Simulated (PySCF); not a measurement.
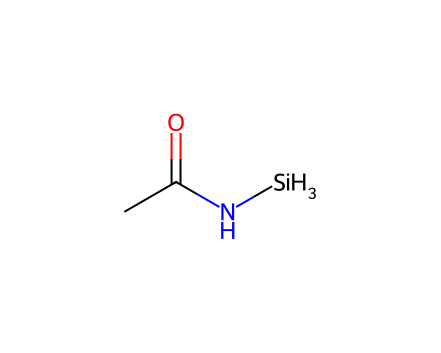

(Drawn from a calculation with PySCF.)

2D structure.

Transcribe the drawing into SMILES.

CC(=O)N[SiH3]

Give the formula, hydrogens included.

C2H7NOSi.

Time and hardware: the PBE0-D3(BJ)/def2-SVP geometry optimisation behind this (12 atoms in its input) took 28 s (wall time) on one thread of Arm Neoverse V1, with a peak memory of 0.43 GiB. The host was shared, so the time is rough.
